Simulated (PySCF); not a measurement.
```xyz
12

C    -1.4074   -0.2398    0.3574
C    -0.1944    0.1327   -0.5162
C    -0.1349    1.5690   -0.6536
N    -0.1116    2.7072   -0.7461
Si    1.4359   -0.5427    0.1676
F     1.3929   -2.1222    0.3009
F     2.6954   -0.2290   -0.7374
F     1.7921   -0.0147    1.6156
H    -1.4927   -1.3206    0.4392
H    -2.3216    0.1521   -0.0840
H    -1.3025    0.1784    1.3558
H    -0.3500   -0.2711   -1.5252
```

Geometry: GFN2-xTB.

These are results of B3LYP/def2-SVPD, SCF density, gas phase in PySCF, not measurements.

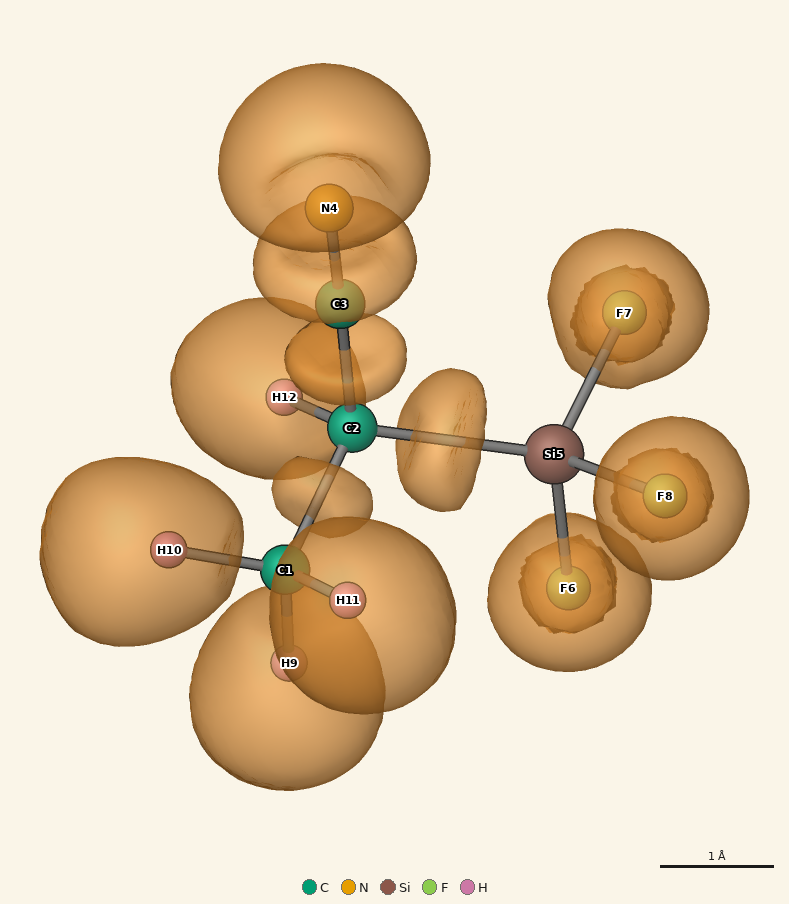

C3H4F3NSi. Isosurface of the ELF at 0.8 (orange), seen at a tilt. Core shells and regions of very low density are left out.

Q: What do the ELF domains correspond to?

A: The surface consists of two regions between bonded C–C atoms (shared pairs), one region between bonded C–N atoms (shared pairs), one region between bonded C–Si atoms (shared pairs), four regions around hydrogen nuclei, one lobe on N, pointing away from the bonds (lone pairs) and three regions wrapped around F (its lone pairs, merged into a ring or cap).

Values along some short contacts:
C–N (1.14 Å): the ELF peaks at about 0.85 between the atoms; a short, multiple covalent bond. C–C (1.44 Å): the ELF peaks at about 0.95 between the atoms: a covalent bond.

Time and hardware: the TDDFT B3LYP/def2-SVPD run behind this (12 atoms in its input) took 76 s of wall time on one thread of Arm Neoverse N1, with a peak memory of 0.83 GiB. The host was shared, so the time is rough.
